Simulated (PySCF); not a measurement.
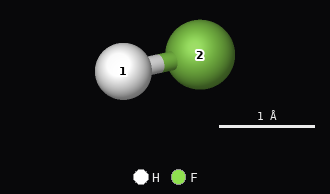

*The structure as given in the input (ball-and-stick view, seen at a tilt; atoms are numbered from 1 in the order of the input).*

## Geometry relaxation, with input and output: HF

The run: geometry relaxation of HF. Method and program: RKS PBE0-D4/def2-TZVP, density fitting (PySCF 2.14.0).

### The input
```python
import json, numpy as np
from pyscf import gto, scf, dft, mp, cc
EV, BOHR = 27.211386245988, 0.529177210903
mol = gto.M(atom="""
H 0.048501 2.176819 -0.427148
F -0.603170 2.358731 -1.127495
""", basis="def2-tzvp", charge=0, spin=0, max_memory=8670, verbose=0)
def mean_field(mol, dm=None):
    mf = dft.RKS(mol, xc="pbe0").density_fit()
    mf.conv_tol = 1e-9; mf.grids.level = 4
    mf.kernel(dm0=dm)
    if not mf.converged: mf = mf.newton().run(mf.mo_coeff, mf.mo_occ)
    assert mf.converged
    return mf
def d4(mol):
    from pyscf.dispersion.dftd4 import DFTD4Dispersion
    real = gto.M(atom=[(mol.atom_pure_symbol(i), mol.atom_coord(i)) for i in range(2)], unit='B', charge=mol.charge, spin=None, basis='def2-svp', verbose=0)
    r = DFTD4Dispersion(real, xc="pbe0", atm=True).get_dispersion(grad=True); return r["energy"], r["gradient"]
def energy_and_gradient(mol, dm=None):
    mf = mean_field(mol, dm); e, g = d4(mol)
    return mf, (mf.e_tot + e) * EV, (mf.nuc_grad_method().kernel()[:2] + g) * EV / BOHR
out = {}
# rational-function steps on a BFGS-updated Hessian; the first Hessian (eV/A^2) comes from GFN2-xTB
H = np.load("h0.npy"); x = mol.atom_coords(unit="A").ravel(); dm = old = None; trust = 0.2; steps = []
for it in range(90):
    mol.set_geom_(x.reshape(-1, 3), unit="A"); mf, e, g = energy_and_gradient(mol, dm); g = g.ravel(); dm = mf.make_rdm1()
    print(f"relax step {it + 1}: E = {e:.6f} eV, largest force component {abs(g).max():.4f} eV/A", flush=True); steps.append([e, x.reshape(-1, 3).tolist(), (-g).reshape(-1, 3).tolist()])
    if abs(g).max() < 0.008: out['converged'] = True; break
    if old is not None:
        s, z = x - old[0], g - old[1]
        if s @ z > 1e-8: H = H + np.outer(z, z) / (s @ z) - np.outer(H @ s, H @ s) / (s @ H @ s)
        trust = max(0.03, trust / 2) if e > old[2] + 1e-4 else min(0.35, trust * 1.3)
    w, V = np.linalg.eigh(H); w = np.maximum(abs(w), 0.08); f = V.T @ g; M = np.diag(np.append(w, 0.0)); M[-1, :-1] = M[:-1, -1] = f
    dx = V @ (-f / (w - np.linalg.eigvalsh(M)[0])); big = np.linalg.norm(dx.reshape(-1, 3), axis=1).max(); dx *= min(1, trust / big)
    old = (x, g, e); x = x + dx
out.update(energy=e, forces=steps[-1][2], positions=steps[-1][1], steps=steps)
out['s2'] = mf.spin_square()[0]; out['nelec'] = mol.nelec
print(f"Total energy {out['energy']:.6f} eV, <S^2> {out['s2']:.4f}")
json.dump(out, open("out.json", "w"), default=float)
```

Run as:
```bash
OMP_NUM_THREADS=4 python run.py
```

### What the program printed
```
relax step 1: E = -2731.726622 eV, largest force component 1.9392 eV/A
relax step 2: E = -2731.780624 eV, largest force component 1.2894 eV/A
relax step 3: E = -2731.803000 eV, largest force component 0.2299 eV/A
relax step 4: E = -2731.803855 eV, largest force component 0.0221 eV/A
relax step 5: E = -2731.803863 eV, largest force component 0.0005 eV/A
```

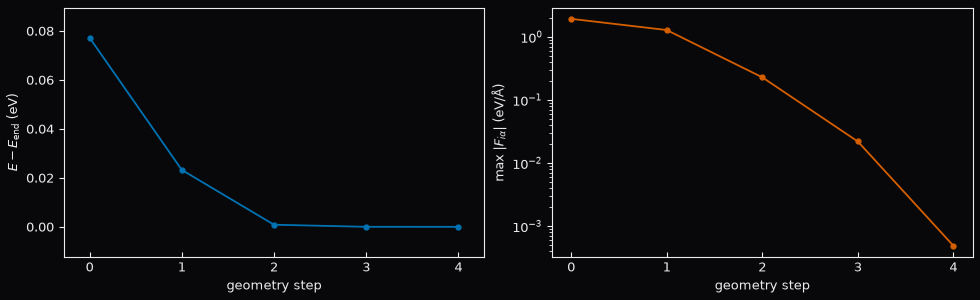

*Progress of the relaxation, step by step (the first geometry is step 0 here and step 1 in the log).*

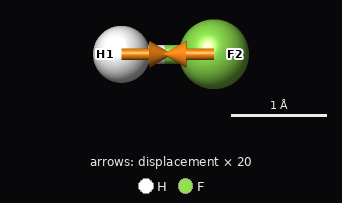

*The starting structure with the displacements as orange arrows, magnified 20 times (ball-and-stick view, seen at a tilt). The two geometries are laid on each other by the best rigid fit.*

The largest moves after the best rigid fit, 0.027 Å, are those of H1 and F2. Largest moves by element: F 0.027 Å, H 0.027 Å. Among the contacts that change: H1–F2 0.974 → 0.920 Å. Over 4 geometry steps the energy falls by 0.077 eV. Largest force component: 1.9 eV/Å at the start, 0.00049 eV/Å at the end. (Atoms are counted from 1 in the order of the input.)

```
Total energy -2731.803863 eV, <S^2> 0.0000
```

### Trajectory as extended XYZ (Å, eV, eV/Å), 5 frames, from step=1 to step=5
```
2
Properties=species:S:1:pos:R:3:forces:R:3 step=1 energy=-2731.72662
H     0.0485    2.1768   -0.4271   -1.8042   0.5036  -1.9390
F    -0.6032    2.3587   -1.1275    1.8042  -0.5035   1.9392
2
Properties=species:S:1:pos:R:3:forces:R:3 step=2 energy=-2731.78062
H     0.0216    2.1845   -0.4557    1.1999  -0.3350   1.2894
F    -0.5762    2.3514   -1.0981   -1.1999   0.3351  -1.2893
2
Properties=species:S:1:pos:R:3:forces:R:3 step=3 energy=-2731.80300
H     0.0325    2.1818   -0.4436   -0.2139   0.0597  -0.2298
F    -0.5868    2.3547   -1.1091    0.2139  -0.0596   0.2299
2
Properties=species:S:1:pos:R:3:forces:R:3 step=4 energy=-2731.80386
H     0.0310    2.1827   -0.4445   -0.0204   0.0057  -0.0219
F    -0.5851    2.3548   -1.1065    0.0204  -0.0056   0.0221
2
Properties=species:S:1:pos:R:3:forces:R:3 step=5 energy=-2731.80386
H     0.0310    2.1834   -0.4437    0.0005  -0.0001   0.0005
F    -0.5847    2.3554   -1.1053   -0.0004   0.0002  -0.0003
```

### Summary

```csv
quantity,value
outcome,converged
total energy,−2731.8039 eV
largest force (length of the vector) at the end,0.001 eV/Å
hardware,"4 threads of Arm Neoverse V1, 23 GiB of memory available, shared host"
wall time,2.3 s (CPU time 5 s)
peak memory,0.31 GiB
```
